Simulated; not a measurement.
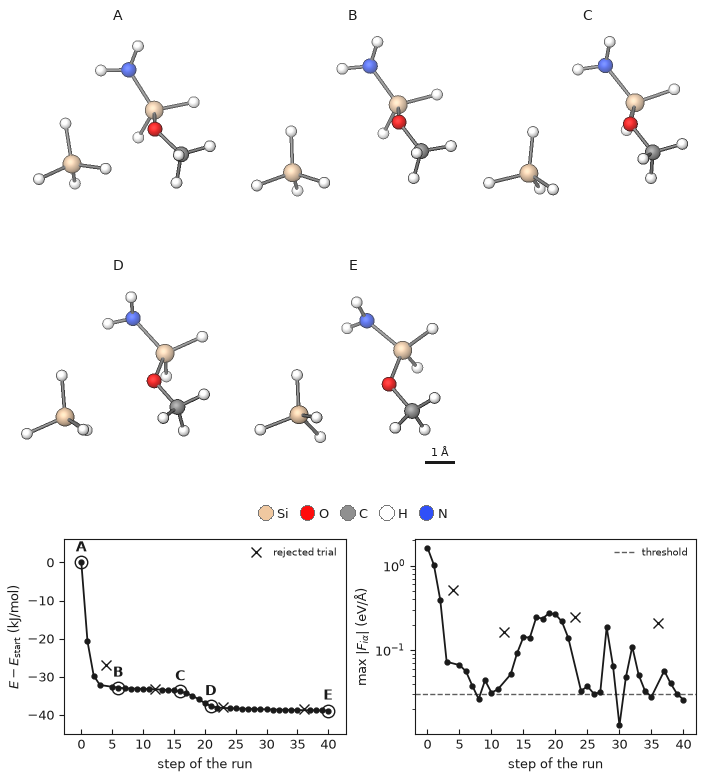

Frames of a relaxation of CH11NOSi2, marked on the history of the run. A ball-and-stick model, seen at a tilt.

The run was meant to prepare an end point of a later path (reaction) calculation, from a guessed geometry; whether the relaxed structure still is that end point isn't judged here.

Computed with an electronic-structure code, UHF/def2-SVP.

The input:
```yaml
crystal:
  periodic: [false, false, false]
  atoms:
    - { symbol: Si, position_ang: [-0.235125, 0.925721, -0.928579] }
    - { symbol: O, position_ang: [0.145933, -0.745866, -0.92808] }
    - { symbol: C, position_ang: [-0.656989, -1.777858, -1.397919] }
    - { symbol: H, position_ang: [-0.93491, 1.186402, -2.206932] }
    - { symbol: H, position_ang: [-1.125316, 1.227773, 0.207368] }
    - { symbol: "N", position_ang: [1.155097, 1.90526, -0.823512] }
    - { symbol: H, position_ang: [-0.123791, -1.012389, 1.323952] }
    - { symbol: Si, position_ang: [0.16522, -0.126575, 2.423966] }
    - { symbol: H, position_ang: [-1.108169, -1.542015, -2.367377] }
    - { symbol: H, position_ang: [-1.46489, -2.013991, -0.697495] }
    - { symbol: H, position_ang: [-0.046651, -2.672807, -1.51979] }
    - { symbol: H, position_ang: [1.793167, 1.989005, -1.590146] }
    - { symbol: H, position_ang: [1.598371, 2.078583, 0.054789] }
    - { symbol: H, position_ang: [0.780368, -0.870897, 3.552246] }
    - { symbol: H, position_ang: [1.123643, 0.914495, 1.979257] }
    - { symbol: H, position_ang: [-1.065758, 0.535258, 2.91815] }
magnetization:
  spin_polarized: true
basis:
  gaussian: { orbitals: def2-SVP }
hamiltonian:
  xc: hf
relax:
  f_tol: 0.03
  max_steps: 50
```

Run as
```bash
dft run input.yaml --threads 4 --pin off --max-ram 5120MiB --backend cpu --events-out ev --progress --plain --runs-dir out
```

Describe the path.

Answer. The energy falls by 38.9 kJ/mol in 36 accepted moves (40 points after the start). The largest force component goes from 1.6 to 0.026 eV/Å. The line search rejected the trial steps at points 4, 12, 23, 36 of the run, counted from 0. The forces were under the threshold at step 8 (counted from 0), but the run went on from there. The largest move after the best rigid fit is that of H5, 1.76 Å. By element the largest moves are H 1.76 Å, Si 0.74 Å, O 0.62 Å, C 0.57 Å, N 0.41 Å. Near-neighbour distances that change, for instance: Si1–O2 1.714 → 1.658 Å, H7–Si8 1.442 → 1.480 Å, Si1–H5 1.474 → 1.481 Å. Bond angles that change, for instance: H7–Si8–H14 110.8° → 108.6°. The run took of the order of 8 core-minutes on a shared host. From step 0 to 6: H7 moves most (0.78 Å), energy −32.9 kJ/mol. From step 6 to 16: H7 moves most (0.52 Å), energy −0.96 kJ/mol. From step 16 to 21: H16 moves most (0.80 Å), energy −3.88 kJ/mol. From step 21 to 40: H5 moves most (0.64 Å), energy −1.16 kJ/mol.

| step | E − E(0), kJ/mol | largest force component, eV/Å | note |
| --- | --- | --- | --- |
| 0 | 0.00 | 1.6318 |  |
| 1 | -20.73 | 1.0239 |  |
| 2 | -29.66 | 0.3933 |  |
| 3 | -32.14 | 0.0727 |  |
| 4 | -27.00 | 0.5090 | rejected |
| 5 | -32.63 | 0.0664 |  |
| 6 | -32.87 | 0.0564 |  |
| 7 | -33.01 | 0.0380 |  |
| 8 | -33.09 | 0.0263 |  |
| 9 | -33.12 | 0.0438 |  |
| 10 | -33.16 | 0.0313 |  |
| 12 | -33.17 | 0.1625 | rejected |
| 13 | -33.36 | 0.0515 |  |
| 15 | -33.58 | 0.1428 |  |
| 16 | -33.83 | 0.1405 |  |
| 18 | -34.94 | 0.2364 |  |
| 19 | -35.93 | 0.2738 |  |
| 21 | -37.71 | 0.2181 |  |
| 23 | -37.98 | 0.2467 | rejected |
| 24 | -38.24 | 0.0329 |  |
| 26 | -38.37 | 0.0304 |  |
| 27 | -38.40 | 0.0315 |  |
| 29 | -38.51 | 0.0645 |  |
| 31 | -38.61 | 0.0474 |  |
| 32 | -38.62 | 0.1100 |  |
| 34 | -38.70 | 0.0328 |  |
| 35 | -38.73 | 0.0280 |  |
| 37 | -38.78 | 0.0569 |  |
| 38 | -38.80 | 0.0403 |  |
| 40 | -38.88 | 0.0258 |  |

Limits of the set-up: the start holds two separate molecules, 2.3 Å apart at their closest, whose relative position is a soft coordinate and is computed without a dispersion correction; Hartree-Fock leaves out electron correlation.
